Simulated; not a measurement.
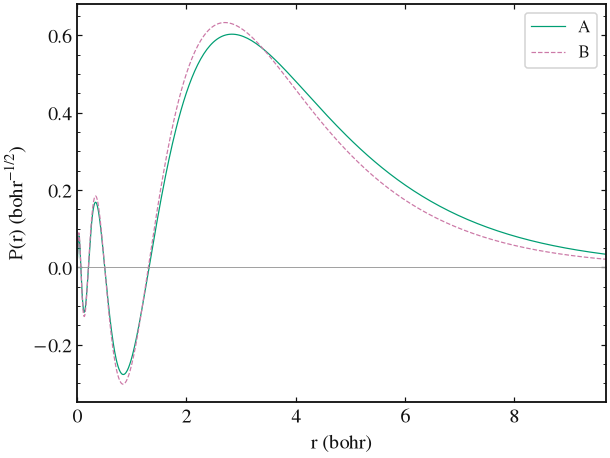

Atomic osmium (Os) was computed in two configurations: [Xe] 4f14 5d3 6s2 6p3 (open shells shared over both j by 2j + 1); [Xe] 4f14 5d4 6s2 6p2 (open shells shared over both j by 2j + 1). Method: Dirac Kohn-Sham, PBE, spin-unpolarised, spherical densities, finite nucleus; computed with the in-house radial solver.

The plot shows P(r) = r R(r) of the 6p1/2 orbital in both runs (large components where relativistic).

Q: Which curve belongs to which run?

Answer: A is [Xe] 4f14 5d4 6s2 6p2 (open shells shared over both j by 2j + 1) (⟨r⟩ = 3.45 bohr, eigenvalue −4.09 eV); B is [Xe] 4f14 5d3 6s2 6p3 (open shells shared over both j by 2j + 1) (⟨r⟩ = 3.22 bohr, eigenvalue −5.15 eV). The orbital is smaller where the other electrons screen the nucleus less.

Cost: two timed runs behind this needed 0.19 s of wall time each, on one thread (processor not recorded).
